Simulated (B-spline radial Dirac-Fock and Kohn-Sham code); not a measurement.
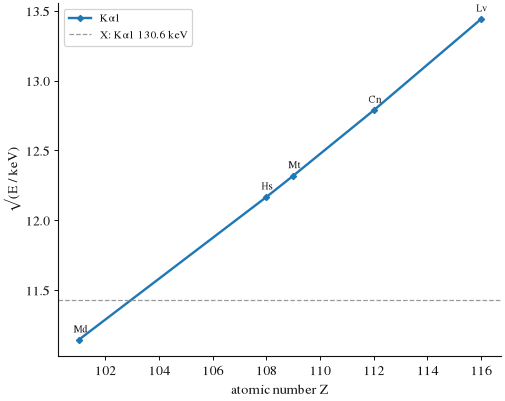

A Moseley plot: square roots of X-ray line energies of free neutral atoms against atomic number. Level of theory: Dirac–Fock ΔSCF (average of configuration, Fermi nucleus, Breit and QED terms, no correlation); calculated with a B-spline radial code.

Q: The dashed line marks the Kα1 energy of an element X that is left out of the plot. Which element is it?

A: Lawrencium, Z = 103: Kα1 = 130.6 keV falls between Md (124.2 keV) and Hs (148.0 keV), and √E is nearly linear in Z.
